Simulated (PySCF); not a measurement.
**NH (imidogen): UHF/STO-3G**

What is the vertical electron affinity of NH (imidogen) at UHF/STO-3G? The job is set up through a Python script.

Program for the calculation: PySCF 2.14.0.

3 further runs of the same task are left out: 3 set aside as unsound or not needed. Runs told in other sessions of the task aren't counted.

**1. The structure to begin with**

NH: 2 atoms, total charge 0, spin state triplet. As SMILES, `[NH]`. Geometry: the measured bond length.

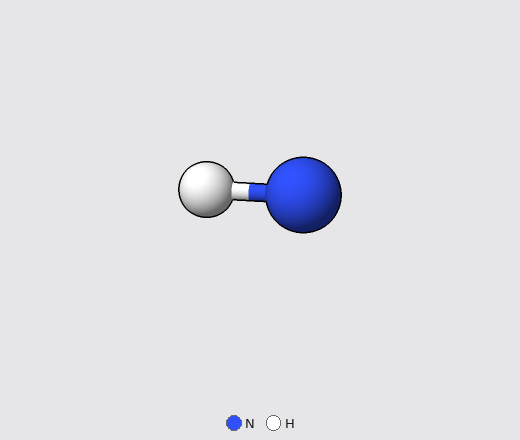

Viewed from a chosen angle; nitrogen blue, hydrogen white.

**2. A single-point energy at UHF/STO-3G**

run.py

```python
# imidogen
from pyscf import gto

mol = gto.M(
    atom=[
    ('N', (0.000000, 0.000000, 0.000000)),
    ('H', (0.000000, 0.000000, 1.036210)),
],
    verbose=3,
    charge=0,
    spin=2,
    basis='sto-3g',
    max_memory=1860,
)

myscf = mol.UHF()
myscf.conv_tol = 1e-10
myscf.kernel()
if not myscf.converged:
    myscf = myscf.newton().run(myscf.mo_coeff, myscf.mo_occ)

energy = myscf.e_tot
print('E(%s) = %.9f' % ('HF', energy))
```

Started as:

```sh
OMP_NUM_THREADS=1 python run.py
```

Output:

```text
converged SCF energy = -54.2618965372488  <S^2> = 2.0118021  2S+1 = 3.0078578
E(HF) = -54.261896537
```

It took 0.72 s on 1 thread of Arm Neoverse V1, shared host; peak memory 0.11 GiB.

**3. The doublet anion at the same level**

mol.xyz

```xyz
2
HN
N      0.000000     0.000000     0.000000
H      0.000000     0.000000     1.036210
```

input.py

```python
from pyscf import gto

mol = gto.Mole()
mol.atom = 'mol.xyz'
mol.verbose = 3
mol.charge = -1
mol.max_memory = 1860
mol.basis = 'sto-3g'
mol.spin = 1
mol.build()

mf = mol.UHF()
mf.conv_tol = 1e-10
mf.kernel()
if not mf.converged:
    mf = mf.newton().run(mf.mo_coeff, mf.mo_occ)

etot = mf.e_tot
print('E = %.10f Eh' % etot)
```

Started as:

```sh
OMP_NUM_THREADS=1 python input.py
```

Output:

```text
converged SCF energy = -53.9559372941396  <S^2> = 0.75250742  2S+1 = 2.0025059
E = -53.9559372941 Eh
```

Wall time 0.74 s (1 thread of Arm Neoverse V1, shared host); peak memory 0.11 GiB.

**4. Outcome**

Level: UHF/STO-3G.

```
                                         quantity         value
                         triplet NH: total energy  -54.26190 Eh
                        triplet NH: dipole moment        1.32 D
   triplet NH: HOMO energy (highest over α and β)     -11.26 eV
    triplet NH: LUMO energy (lowest over α and β)       9.30 eV
                                 triplet NH: ⟨S²⟩         2.012
                      doublet anion: total energy  -53.95594 Eh
doublet anion: HOMO energy (highest over α and β)       7.36 eV
 doublet anion: LUMO energy (lowest over α and β)      24.76 eV
                              doublet anion: ⟨S²⟩         0.753
vertical electron affinity (to the doublet anion)     -8.326 eV
```

The anion lies 8.33 eV (803 kJ/mol) above the neutral: the electron isn't bound at this level, and such a value depends on the basis. Without diffuse functions anions come out too high. Hartree–Fock misses the correlation that binds many anions. In a minimal basis such a difference can be off by several eV, whatever the method. The HOMO (doublet anion) lies at positive energy, 7.36 eV: the electron is unbound at this level or held by a compact basis; values depend on the basis.
